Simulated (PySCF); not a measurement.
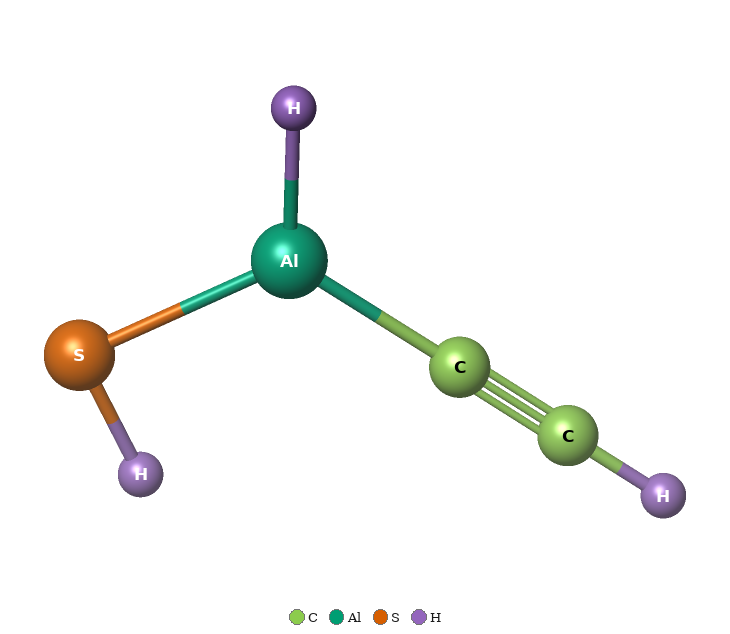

The computed structure is the end point of a PBE0-D4/def2-TZVP optimisation. No frequency run is at hand to confirm it as a minimum. Properties computed with RKS B3LYP-D4/def2-TZVPP, density fitting (PySCF 2.14.0).

**Give the dispersion correction at this level.**

−22.4 kJ/mol.

Run time: the B3LYP-D4/def2-TZVPP run behind this (7 atoms in its input) took 10 s of wall time on 2 threads of Intel Xeon at 2.6 GHz. The host was shared with other jobs.
